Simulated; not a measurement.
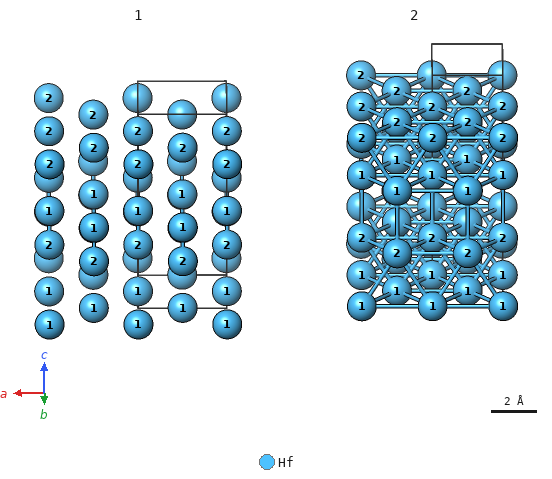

Two geometries of solid Hf (built on the O_69 type) (coarse preliminary run), drawn at one scale. One is the start of a relaxation, the other its converged end. Style: ball-and-stick. Shown: the conventional cell (4 times the calculation's cell), repeated 2 × 2 × 1 with one cell outlined, from a free direction. Lengths and directions refer to the drawn axes.

Level of theory: DFT PBE, scalar-relativistic, plane waves, PAW. Settings: plane-wave cutoff 420 eV; k-point mesh 6 × 6 × 6; occupations gaussian; smearing width 0.1 eV; no spin polarisation; cell and atoms relaxed; force threshold 0.04 eV/Å; at most 70 steps.

> Which one is relaxed?

Structure 2 is the relaxed one. Case: O type (Fmmm, No. 69). The largest moves relative to the cell, 0.52 Å, are those of Hf1 and Hf2. Hf1 goes along +c. The volume changes by −10.7 %, with a 4.003 → 3.184 Å (−20.5 %), b 5.707 → 5.378 Å (−5.8 %), c 9.058 → 10.789 Å (+19.1 %). Among the contacts that change: Hf1–Hf2 1.578 → 2.922 Å, Hf1–Hf1 4.003 → 3.184 Å, Hf1–Hf2 (another image) 3.566 → 2.941 Å, Hf1–Hf1 (another image) 3.486 → 3.125 Å. New bonds form: Hf1–Hf2 (3.57 → 2.94 Å). The space group stays Fmmm (No. 69). The energy falls by 12547 meV per atom in 11 accepted moves (13 points after the start). Largest force component: 110 eV/Å at the start, 0.0065 eV/Å at the end. Pressure: 173.48 GPa at the start and −0.04 GPa at the end. The SCF was repeated twice at an unchanged geometry on a basis and grid sized afresh for the cell, which shifted the energy by 3.5 meV per atom at most. The run took of the order of 80 core-seconds on a shared host.
